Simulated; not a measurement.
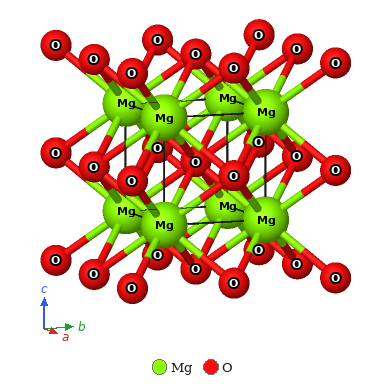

Ball-and-stick model, viewed slightly off an axis. The conventional unit cell is drawn as a box. Some neighbours outside the box are added.

MgO, space group Pm-3m (No. 221), a = 2.73 Å, b = 2.73 Å, c = 2.73 Å, α = 90.00°, β = 90.00°, γ = 90.00°.

The calculation used DFT PBE, scalar-relativistic, plane waves, PAW, with 420 eV cutoff, a 10×10×10 sampling of the Brillouin zone, no spin polarisation.

> Predict the gap.

A semiconductor at this level, with a gap of 1.61 eV on the k-mesh (the true edges may lie between mesh points, so the gap can be somewhat smaller).

> State the hydrostatic pressure.

The computed pressure is -9.5 GPa (stretched: it would shrink).

The cell started as a structure type filled with these elements by a generator (whether the compound takes this form wasn't checked). Earlier steps of the study may have refined or changed the cell and positions. It went into a calculation with the program.

At this level of theory the cell isn't at rest (stretched, at -10 GPa), so its distances can differ from those at equilibrium, the more so the softer the solid.

Run time: the PBE elastic-constant run behind this (2 atoms in its input) needed 16 s of wall time on one thread of AMD EPYC 7R43 (Zen 3), with a peak memory of 0.38 GiB. Command: `dft run input.yaml --threads 1 --pin off --max-ram 2560MiB --backend cpu --events-out ev --progress --plain --runs-dir out`. The host was shared, and the program was a development build.
